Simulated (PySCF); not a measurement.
## Run report: C₄H₆OS, single-point calculation

C₄H₆OS, computed with revPBE/def2-SVP, RKS (PySCF 2.14.0).

A bond length was changed on purpose from its optimised value.

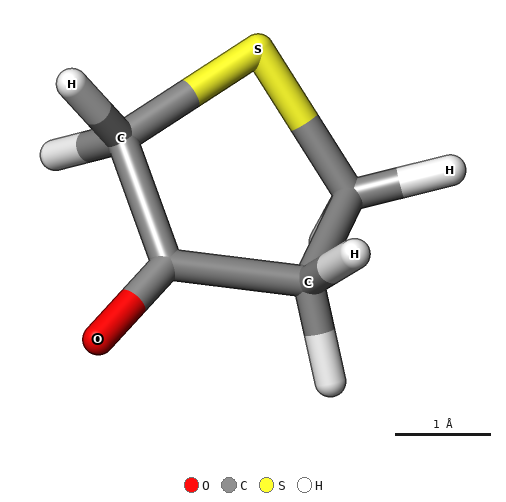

The structure (stick view, seen at a tilt).

**Input (job.py)**
```python
from pyscf import gto, dft

mol = gto.M(
    atom='start.xyz',
    basis='def2-svp',
    verbose=3,
    max_memory=1860,
    spin=0,
)

mf = dft.RKS(mol)
mf.xc = 'revpbe'
mf.conv_tol = 1e-10
mf.grids.level = 5
mf.kernel()
if not mf.converged:
    mf = mf.newton().run(mf.mo_coeff, mf.mo_occ)

e_tot = mf.e_tot
print('Final energy', e_tot)
```

**File start.xyz**
```
12
C4H6OS
O      0.564865    -0.544580     2.191845
C      0.418615    -0.149320     1.069105
C      0.474605    -1.009710    -0.174925
C     -0.255735    -0.290640    -1.291115
S      0.147795     1.478250    -1.074775
C      0.155315     1.303810     0.729215
H      1.533975    -1.123170    -0.424945
H      0.066795    -2.000120     0.028265
H     -1.499530    -0.428110    -1.198380
H      0.070605    -0.589470    -2.283705
H      0.920985     1.948620     1.159015
H     -0.813805     1.601670     1.137355
```

Hardware: 1 thread of Intel Xeon @ 2.70GHz, 189 GiB of memory available, shared host.

Launch command:
```bash
OMP_NUM_THREADS=1 python job.py
```

**What the program printed**
```
converged SCF energy = -629.002735766587
Final energy -629.0027357665865
```

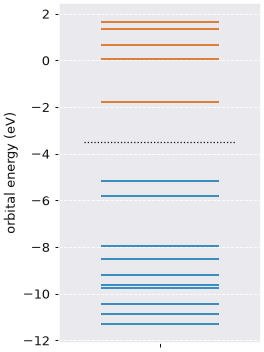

Orbital energies near the frontier; the dotted line parts filled from empty levels, and levels within 0.02 eV of each other stand side by side. Highest filled −5.18 eV, lowest empty −1.77 eV, 3.41 eV apart.

**Key numbers**

| quantity | value |
| --- | --- |
| outcome | converged |
| total energy | −629.002736 hartree |
| basis functions | 118 |
| HOMO | −5.18 eV |
| LUMO | −1.77 eV |
| dipole moment | 1.38 D |
| wall time | 52 s |
| peak memory | 0.67 GiB |
